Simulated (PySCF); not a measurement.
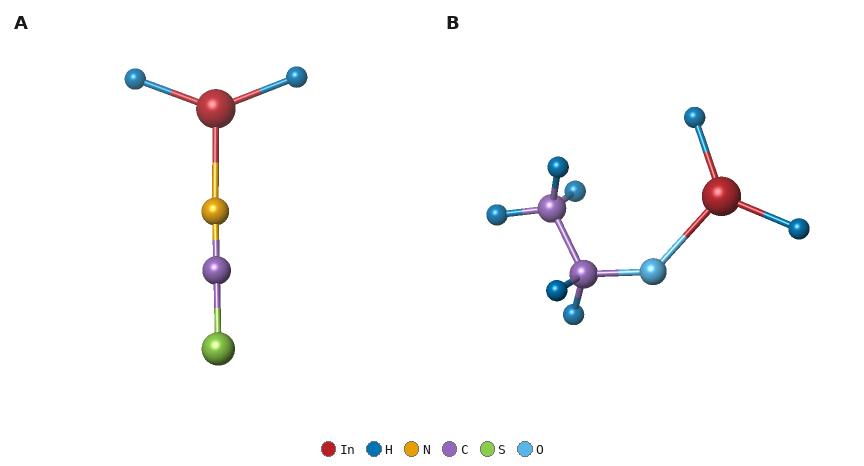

Two related species, optimised with PBE0-D3(BJ)/def2-SVP; properties computed with PySCF 2.14.0. Both: charge 0, singlet.

Identify both.

Answer. A is InH2(NCS), B is InH2(OEt).

Compare them. With B3LYP/def2-SVPD, core potentials on In: dipole moment (D), HOMO–LUMO gap (eV), HOMO energy (Kohn–Sham orbital) (eV), lowest vertical singlet excitation (eV), mean static polarisability (bohr³). With PBE0-D3(BJ)/def2-SVP: mean In–H length (Å).

```
                               quantity      A      B
                      dipole moment (D)   4.89   1.58
                     HOMO–LUMO gap (eV)   3.93   5.22
   HOMO energy (Kohn–Sham orbital) (eV)  −6.63  −7.02
lowest vertical singlet excitation (eV)   3.12   4.36
     mean static polarisability (bohr³)   85.6   69.6
                   mean In–H length (Å)  1.707  1.716
```

Each is one conformer, and no frequency run is at hand to confirm it as a minimum.

Wall times with 6 to 11 atoms in the input: PBE0-D3(BJ)/def2-SVP geometry optimisation (2 runs), 10 to 22 s each; TDDFT B3LYP/def2-SVPD (2 runs), 20 to 56 s each. They ran on one thread (processor not recorded). The times give a sense of scale, and aren't a controlled comparison.
